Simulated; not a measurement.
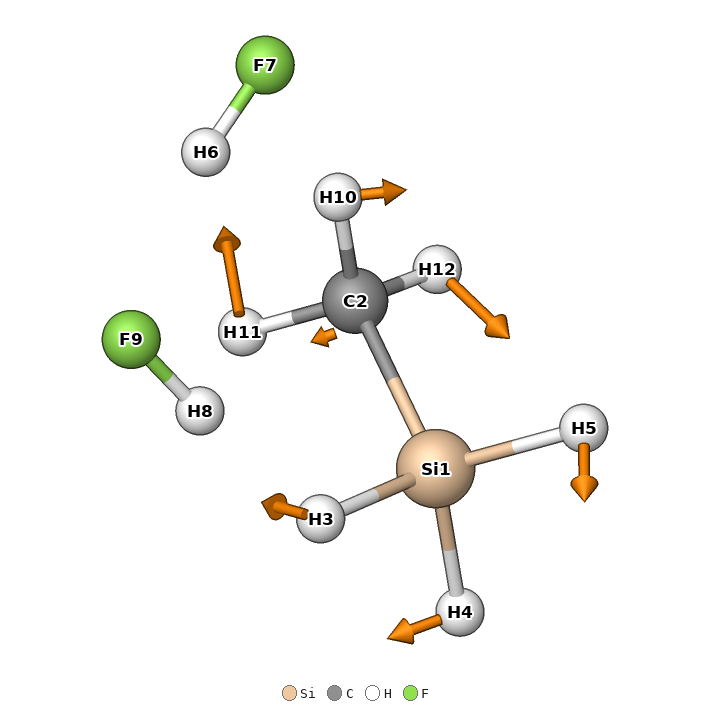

The arrows show one normal mode. Harmonic vibrations computed with RKS PBE0-D4/def2-TZVP at a stationary point of the same level.

Q: Describe the motion.

A: Mostly H–C–Si bending.

Q: Estimate its harmonic wavenumber.

A: 880 cm⁻¹; it is mode 15 of 30 counted from the lowest.

Timing: the PBE0-D4/def2-TZVP vibrational analysis behind this (12 atoms in its input) needed 1.8 min of wall time on 4 threads (processor not recorded). The program was a development build.
